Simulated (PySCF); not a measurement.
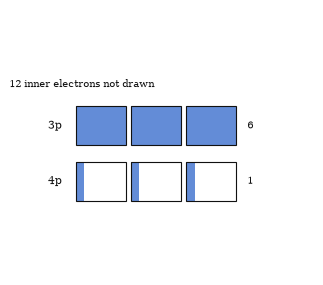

The outer shells of the nominal configuration: a box for each of the 2l + 1 orbitals, shaded by the share of the shell that is filled, with the electron count at the right.

## Ca⁺: atomic calculation

- system: Ca⁺, configuration 1s2 2s2 2p6 3s2 3p6 4p1, multiplicity 2.
- method: unrestricted PBE0, aug-cc-pVTZ-X2C, spin-free X2C-1e, Gaussian nucleus (PySCF)

**Summary**

| quantity | value |
| --- | --- |
| outcome | converged |
| total energy | −679.955367 hartree |
| ⟨S²⟩ | 0.750 |
| ⟨L²⟩ | 2.01 |
| SCF iterations | 5 |
| hardware | 1 CPU thread, shared host |
| CPU time | 2.7 s (integrals apart) |

**Notes**

The driver held the occupations shell by shell, and empty s and d levels lie below the filled 4p. This is not the ground configuration of the species. To bear in mind: unstable response matrix: no polarizability.

**Input**
```python
from pyscf import gto, scf, dft, mp, cc
import basis_set_exchange as bse
mol = gto.M(atom="Ca 0 0 0", charge=1, spin=1, symmetry="D2h",
            basis=gto.basis.parse(bse.get_basis("aug-cc-pVTZ-X2C", elements=["Ca"], fmt="nwchem")),
            nucmod="G")
mf = dft.UKS(mol, xc="PBE0").sfx2c1e()
mf.irrep_nelec = {'Ag': (3, 3), 'B1u': (2, 2), 'B2u': (3, 2), 'B3u': (2, 2)}
mf.kernel()
```

The script is an equivalent of what the driver set up; the driver started from orbitals of its own, so the log can be shorter than this script's would be, and it computed the properties (radii, ⟨L²⟩, response) afterwards. It held the occupations shell by shell, which the script's counts by irreducible representation don't always enforce.

**The program's output (extracts)**
```
damping factor = 0
level_shift factor = 0
DIIS = <class 'pyscf.scf.diis.CDIIS'>
diis_start_cycle = 1
diis_space = 10
diis_damp = 0
SCF conv_tol = 1e-09
SCF conv_tol_grad = None
number electrons alpha = 10  beta = 9
XC functionals = PBE0
    C. Adamo and V. Barone.,  J. Chem. Phys. 110, 6158 (1999)
    M. Ernzerhof and G. E. Scuseria.,  J. Chem. Phys. 110, 5029 (1999)
cycle= 1 E= -679.955307550438  delta_E= -0.00174  |g|= 0.00471  |ddm|= 0.318
cycle= 2 E= -679.955363849479  delta_E= -5.63e-05  |g|= 0.000977  |ddm|= 0.0576
cycle= 3 E= -679.955366927982  delta_E= -3.08e-06  |g|= 0.000195  |ddm|= 0.0173
cycle= 4 E= -679.95536697363  delta_E= -4.56e-08  |g|= 5.89e-06  |ddm|= 0.00198
cycle= 5 E= -679.955366973721  delta_E= -9.06e-11  |g|= 6.41e-07  |ddm|= 4.13e-05
converged SCF energy = -679.955366973721  <S^2> = 0.75000804  2S+1 = 2.000008
```

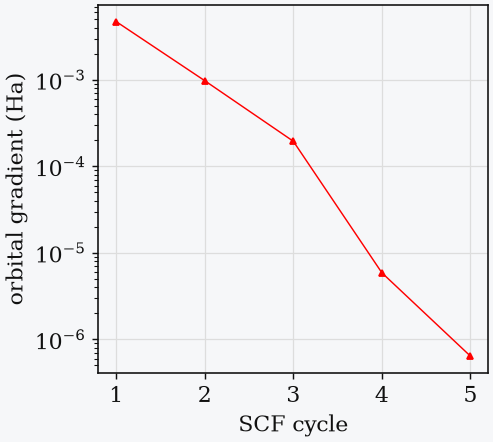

Convergence: orbital gradient against the SCF cycle. The residual falls at every step. It goes from 0.0047 to 6.4×10⁻⁷ in 5 steps.

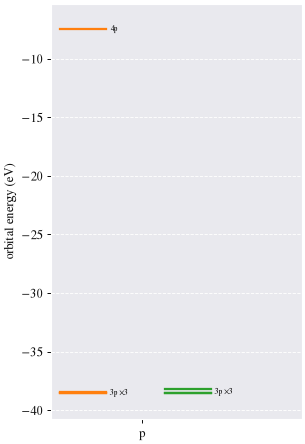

Orbital energies of the mean field, from the top down to −38.6 eV, by angular momentum, α spin at the left of each column and β at the right; ×n counts the orbitals under one label. Empty levels that the record names by l alone aren't drawn. The highest filled orbital is 4p α at −7.47 eV, the lowest empty one s α at −9.04 eV.
